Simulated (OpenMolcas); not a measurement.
## CH₅OSi (charge −1): single-point calculation (part 2 of 2)

The same run, continued: CH₅OSi, charge −1; B2PLYP/def2-TZVP, RKS (OpenMolcas 26.06). The geometry comes from this level: GFN2-xTB.

Geometry of the input (Å):
```
C  -0.4971  0.9567  -0.2170
O  -0.5995  -0.2119  0.4346
Si 0.4718  -1.4562  -0.1791
H  -0.7574  0.8670  -1.2920
H  0.5289  1.3760  -0.1873
H  -1.1721  1.7090  0.2295
H  1.8075  -0.8536  0.2454
H  0.2180  -2.3871  0.9659
```

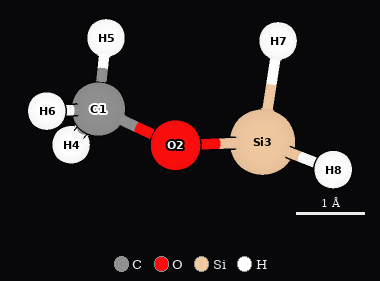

**Figure 1.** The input geometry (ball-and-stick view, seen at a tilt; atoms are numbered from 1 in the order of the input).

The program's output, continued:
```
   9  -405.491473328  -801.129083749   286.469383878  -3.72E-03*   2.66E-03*   3.61E-03*    3.21E-02   1.87E+02   c2DIIS       2.
  10  -405.491477306  -801.016295746   286.356591898  -3.98E-06*   6.26E-03*   8.82E-04*    2.30E-02   1.87E+02   QNRc2DIIS    2.
  11  -405.491472563  -801.135931190   286.476232084   4.74E-06*   3.21E-03*   1.04E-03*    2.50E-02   1.87E+02   QNRc2DIIS    2.
  12  -405.491509552  -801.071359201   286.411623107  -3.70E-05*   2.79E-04*   1.57E-04*    1.30E-02   1.87E+02   QNRc2DIIS    2.
  13  -405.491509852  -801.072355952   286.412619558  -3.00E-07*   4.23E-05*   3.95E-06*    9.39E-04   1.87E+02   QNRc2DIIS    2.
  14  -405.491509853  -801.072671129   286.412934734  -9.27E-10*   8.79E-06    3.80E-06*    3.22E-04   1.87E+02   QNRc2DIIS    2.
  15  -405.491509853  -801.072490244   286.412753849  -1.95E-10*   1.92E-06    3.01E-07*    4.34E-05   1.87E+02   QNRc2DIIS    2.
  16  -405.491509853  -801.072497961   286.412761565  -5.00E-12    1.07E-06    1.06E-07*    1.55E-05   1.87E+02   QNRc2DIIS    2.
  17  -405.491509853  -801.072496778   286.412760383   6.82E-13*   6.91E-08    5.82E-08     8.46E-06   1.87E+02   QNRc2DIIS    2.
  18  -405.491509853  -801.072496297   286.412759902  -1.02E-12    1.72E-08    1.89E-08     6.02E-07   1.87E+02   QNRc2DIIS    2.

       Convergence after  18 Iterations
--

 *****************************************************************************************************************************
 *                                             SCF/KS-DFT Program, Final results                                             *
 *                                                       Final Results                                                       *
 *****************************************************************************************************************************

::    Total KS-DFT energy                            -405.4915098530
      One-electron energy                            -801.0724962969
      Two-electron energy                             286.4127599016
      Nuclear repulsion energy                        109.1682265424
      Kinetic energy (interpolated)                   404.8765680199
      Virial theorem                                    1.0015188378
      Total spin, S(S+1)                                0.0000000000
      Total spin, S                                     0.0000000000
      Max non-diagonal density matrix element           0.0000000149
      Max non-diagonal Fock matrix element              0.0000000028

      All orbitals with orbital energies smaller than  E(LUMO)+0.5 are printed

++    Molecular orbitals:
      -------------------

      Title: RKS-DFT orbitals

      Molecular orbitals for symmetry species 1: a

          Orbital            1         2         3         4         5         6         7         8         9        10
          Energy          -66.9805  -19.5024  -10.4819   -5.3775   -3.6322   -3.6309   -3.6286   -0.9578   -0.5879   -0.4036
          Occ. No.          2.0000    2.0000    2.0000    2.0000    2.0000    2.0000    2.0000    2.0000    2.0000    2.0000

          Orbital           11        12        13        14        15        16        17        18        19        20
          Energy           -0.3438   -0.3366   -0.2754   -0.1816   -0.1657   -0.1431   -0.0041    0.2326    0.2605    0.2866
          Occ. No.          2.0000    2.0000    2.0000    2.0000    2.0000    2.0000    2.0000    0.0000    0.0000    0.0000

          Orbital           21        22        23        24        25        26        27        28        29        30
          Energy            0.2984    0.3194    0.3254    0.3461    0.4024    0.4102    0.4276    0.4640    0.4879    0.5097
          Occ. No.          0.0000    0.0000    0.0000    0.0000    0.0000    0.0000    0.0000    0.0000    0.0000    0.0000

          Orbital           31        32        33        34        35        36        37        38        39
          Energy            0.5397    0.5426    0.5573    0.5866    0.6558    0.6682    0.6895    0.6964    0.7266
          Occ. No.          0.0000    0.0000    0.0000    0.0000    0.0000    0.0000    0.0000    0.0000    0.0000

--

++    Molecular charges:
      ------------------

      Mulliken charges per centre and basis function type
      ---------------------------------------------------

                C1      O2      SI3     H4      H5      H6      H7      H8
      1s       3.1756  3.7548  5.5458  0.9520  0.9352  0.9478  1.2102  1.1932
      2px      1.0044  1.7194  2.5261  0.0041  0.0116  0.0071  0.0044  0.0010
      2pz      0.9310  1.6624  3.2510  0.0126  0.0035  0.0049  0.0023  0.0047
      2py      0.8054  1.2963  2.5380  0.0030  0.0042  0.0072  0.0013  0.0027
      3d2+     0.0142  0.0057  0.0614  0.0000  0.0000  0.0000  0.0000  0.0000
      3d1+     0.0089  0.0035  0.0288  0.0000  0.0000  0.0000  0.0000  0.0000
      3d0      0.0444  0.0043  0.0335  0.0000  0.0000  0.0000  0.0000  0.0000
      3d1-     0.0229  0.0107  0.0765  0.0000  0.0000  0.0000  0.0000  0.0000
      3d2-     0.0471  0.0063  0.0560  0.0000  0.0000  0.0000  0.0000  0.0000
      4f3+     0.0021  0.0002  0.0043  0.0000  0.0000  0.0000  0.0000  0.0000
      4f2+     0.0013  0.0003  0.0057  0.0000  0.0000  0.0000  0.0000  0.0000
      4f1+     0.0004  0.0000  0.0031  0.0000  0.0000  0.0000  0.0000  0.0000
      4f0      0.0011  0.0002  0.0028  0.0000  0.0000  0.0000  0.0000  0.0000
      4f1-     0.0028  0.0003  0.0073  0.0000  0.0000  0.0000  0.0000  0.0000
      4f2-     0.0017  0.0002  0.0073  0.0000  0.0000  0.0000  0.0000  0.0000
      4f3-     0.0015  0.0003  0.0098  0.0000  0.0000  0.0000  0.0000  0.0000
      Total    6.0647  8.4649 14.1572  0.9717  0.9546  0.9670  1.2183  1.2016

      N-E     -0.0647 -0.4649 -0.1572  0.0283  0.0454  0.0330 -0.2183 -0.2016

      Total electronic charge=   34.000000

      Total            charge=   -1.000000
--

++    Molecular properties:
      ---------------------

      Charge (e):
                      =   -1.0000
      Dipole Moment (debye):
      Origin of the operator (angstrom)=   -0.0283   -0.5234   -0.0115
                   X= -1.4238E+00               Y=  3.4876E+00               Z=  3.3688E-01           Total=  3.7820E+00
      Center of Charge (angstrom)
                     X=    0.26813923               Y=   -1.24946460               Z=   -0.08163109
      Quadrupole Moment (debye*angstrom):
      Origin of the operator (angstrom)=   -0.0283   -0.5234   -0.0115
                  XX= -3.5909E+01              XY=  1.8488E+00              XZ=  3.8533E-01              YY= -3.8038E+01
                  YZ= -1.7348E+00              ZZ= -3.8098E+01
      In traceless form (debye*angstrom)
                  XX=  2.1595E+00              XY=  2.7731E+00              XZ=  5.7800E-01              YY= -1.0351E+00
                  YZ= -2.6022E+00              ZZ= -1.1244E+00
--

--- Stop Module: scf /rc=_RC_ALL_IS_WELL_ ---
--- Module scf spent 44 seconds ---

--- Start Module: mbpt2 ---

                                               &MBPT2

                       available to each process: 1.9 GB of memory, 1 thread

 ###############################################################################
 ###    WARNING: MP2 implementation intended for RHF references only         ###
 ###############################################################################
MBPT2 WARNING: Reference function according to RunFile:KS-DFT
I'll assume you know what you're doing and continue

WARNING!
Default frozen orbitals as non valence orbitals is overwritten by user input.
Default values:   4

      Cartesian coordinates in angstrom:
      -----------------------------------------------------
      No.  Label        X            Y            Z
      -----------------------------------------------------
       1   C1        -0.49711000   0.95674000  -0.21697000
       2   O2        -0.59952000  -0.21190000   0.43456000
       3   SI3        0.47177000  -1.45620000  -0.17906000
       4   H4        -0.75745000   0.86705000  -1.29203000
       5   H5         0.52888000   1.37604000  -0.18726000
       6   H6        -1.17213000   1.70905000   0.22947000
       7   H7         1.80755000  -0.85363000   0.24543000
       8   H8         0.21801000  -2.38714000   0.96587000
      -----------------------------------------------------
      Nuclear repulsion energy =  109.16822654

      Contents of RUNFILE file:
      -------------------------

      Symmetry species                           1
                                                 a
      Number of basis functions                129
      Frozen occupied orbitals                   7
      Active occupied orbitals                  10
      Active external orbitals                 112
      Deleted external orbitals                  0

      Reference numbers of frozen occupied orbitals according to the original input sequence
      symmetry species 1                        1  2  3  4  5  6  7

      Energies of the active occupied orbitals

      symmetry species 1                    -0.957817     -0.587943     -0.403616     -0.343816     -0.336605
                                            -0.275371     -0.181567     -0.165688     -0.143115     -0.004130

      Energies of the active external orbitals

      symmetry species 1                     0.232623      0.260458      0.286580      0.298424      0.319432
                                             0.325380      0.346090      0.402433      0.410242      0.427553
                                             0.463991      0.487945      0.509718      0.539729      0.542579
                                             0.557341      0.586554      0.655801      0.668170      0.689465
                                             0.696447      0.726552      0.733234      0.807439      0.825109
                                             0.853995      0.870215      0.896687      0.977063      1.045593
                                             1.122514      1.179345      1.193490      1.270108      1.289510
                                             1.296442      1.309177      1.315730      1.361963      1.374893
                                             1.413562      1.429412      1.445986      1.502908      1.539083
                                             1.619378      1.645770      1.731894      1.752651      1.778967
                                             1.832629      1.842652      1.890136      1.932602      2.032716
                                             2.120101      2.140794      2.154994      2.193588      2.240673
                                             2.255626      2.295769      2.346869      2.393443      2.441815
                                             2.521203      2.594156      2.632202      2.655196      2.690822
                                             2.727492      2.756575      2.823385      2.834545      2.955986
                                             3.018483      3.096423      3.141578      3.227173      3.326049
                                             3.388141      3.430248      3.511777      3.582345      3.629731
                                             3.762725      3.818793      3.899974      3.935776      3.968899
                                             4.477351      4.512817      4.606865      4.782914      5.584650
                                             5.587860      5.794617      5.805359      6.262273      6.352650
                                             6.396515      6.580931      6.659424      6.873245      6.968073
                                             7.084330      7.189655      7.411696      7.437380     11.028796
                                            23.061672     44.538951

      ********************************************************************************************************
      *                                               Results                                                *
      ********************************************************************************************************

 Conventional algorithm used...

       SCF energy                           =     -405.4915098530 a.u.
       Second-order correlation energy      =       -0.6541856730 a.u.

       Total energy                         =     -406.1456955260 a.u.
       Reference weight ( Cref**2 )         =        0.78792

::    Total MBPT2 energy                             -406.1456955260

       Zeroth-order energy (E0)             =     -124.0991567099 a.u.

       Shanks-type energy S1(E)             =     -406.1472199318 a.u.

       Data processing and timing information:

       Section                                              time(sec)
                                                          CPU  Elapsed

      Input data processing                              0.02      0.02
      Transformation of integrals                        0.73      0.81
      MBPT2 calculations (BJAI)                          0.00      0.01
      Total MBPT2 calculations                           0.75      0.84

--- Stop Module: mbpt2 /rc=_RC_ALL_IS_WELL_ ---

.##################.
.# Happy landing! #.
.##################.

    Timing: Wall=50.55 User=41.50 System=9.03
```

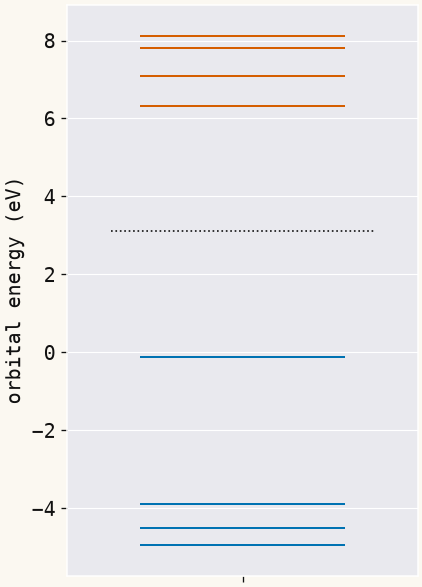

**Figure 2.** Orbital energies near the frontier; the dotted line parts filled from empty levels, and levels within 0.02 eV of each other stand side by side. Highest filled −0.11 eV, lowest empty 6.33 eV, 6.44 eV apart.

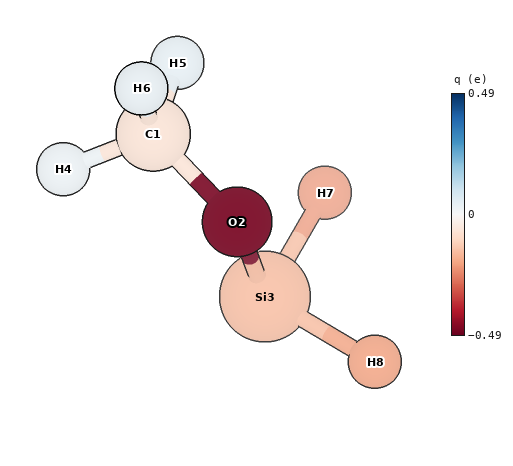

**Figure 3.** Mulliken charges, as the colour of each atom (ball-and-stick view, seen at a tilt; atoms are numbered from 1 in the order of the input). By element: C −0.06, O −0.46, Si −0.16 and H −0.22 to +0.05 e.

Results in brief:

| quantity | value |
| --- | --- |
| outcome | converged |
| total energy | −405.668140 hartree |
| SCF energy | −405.491510 hartree |
| correlation energy | −0.654186 hartree |
| basis functions | 129 |
| HOMO | −0.11 eV |
| LUMO | 6.33 eV |
| hardware | 1 thread of Intel Xeon (Granite Rapids), 64 GiB of memory available, shared host |
| wall time | 51 s |
| peak memory | 0.89 GiB |

Notes:

Also noted for this run: the program prints the second-order term unscaled; the energy takes 0.27 of it.
